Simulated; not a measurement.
**BH₃+ (doublet): inputs that go wrong at a displaced geometry (v1)**

2 inputs are run for BH₃+ (doublet) as typed; the log has to tell whether the result can be used and what must change.

The runs use an electronic-structure code, Gaussian basis; the settings change from run to run.

14 further runs of the same task are left out: 2 for a known fault of the program, 8 that didn't finish, 4 set aside as unsound or not needed.

### Step 1. The system

The geometry is a PBE0/def2-TZVP stationary point (not a proven minimum) with its atoms shifted at random (size 0.040 Å).

4 atoms, charge 1, spin multiplicity 2.

Atoms are counted from 1 here; the program's logs count them from 0.

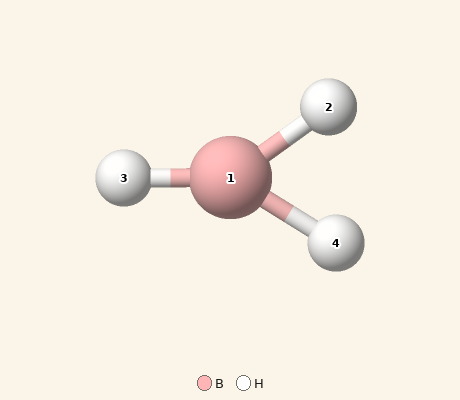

The geometry (boron pink, hydrogen white); atoms are numbered from 1 in the order of the file.

### Step 2. Attempt 1

in.yaml

```yaml
crystal:
  periodic: [false, false, false]
  atoms:
    - {symbol: B, position_ang: [0.000681, -0.000538, 0.074616]}
    - {symbol: H, position_ang: [-0.000152, 0.701104, -0.991284]}
    - {symbol: H, position_ang: [0.047812, 0.042630, 1.195063]}
    - {symbol: H, position_ang: [-0.054965, -0.737968, -1.004094]}
basis:
  gaussian: {orbitals: def2-SVP}
total_charge: 1
magnetization: {spin_polarized: true, initial_magnetization: 1}
correlation: {method: mp2, electrons: outside_noble_gas}
scf: {max_iter: 3}
```

Run with:

```sh
> dft run in.yaml --threads 1 --pin off --events-out ev --progress --plain --max-ram 2393MiB
```

The log of the run:

```text
Error: invalid value for `basis.gaussian`: such a run doesn't read scf.max_iter; remove what it names
```

It took 0.03 s on 1 thread of Arm Neoverse V1, shared host.

Diagnosis: The run was refused. The input holds a key that the program doesn't read here. To mend it, remove it or spell it as the reference does.

### Step 3. Attempt 2

in.yaml

```yaml
crystal:
  periodic: [false, false, false]
  atoms:
    - {symbol: B, position_ang: [0.000681, -0.000538, 0.074616]}
    - {symbol: H, position_ang: [-0.000152, 0.701104, -0.991284]}
    - {symbol: H, position_ang: [0.047812, 0.042630, 1.195063]}
    - {symbol: H, position_ang: [-0.054965, -0.737968, -1.004094]}
basis:
  gaussian: {orbitals: cc-pVDZ}
total_charge: 1
magnetization: {spin_polarized: false, initial_magnetization: 2}
correlation: {method: sc_nevpt2, electrons: valence, active_space: {window: {electrons: 5, orbitals: 6}}}
output: {forces: true}
```

Launched as before.

The log of the run:

```text
Error: a molecule whose nuclei and cores have a total charge of 8 cannot have a net charge of 1 together with 2 unpaired electrons
```

It took 0.03 s on 1 thread of Arm Neoverse V1, shared host.

What is wrong: The run was refused. The number of unpaired electrons doesn't fit the electron count. Fix: make charge and initial_magnetization agree.

### Step 4. How the runs ended

| attempt | level | ended | cause | time |
| --- | --- | --- | --- | --- |
| 1 | MP2 on UHF/def2-SVP | refused | the input holds a key that the program doesn't read here | 0.03 s |
| 2 | NEVPT2(5,6)/cc-pVDZ | refused | the number of unpaired electrons doesn't fit the electron count | 0.03 s |

2 refused.
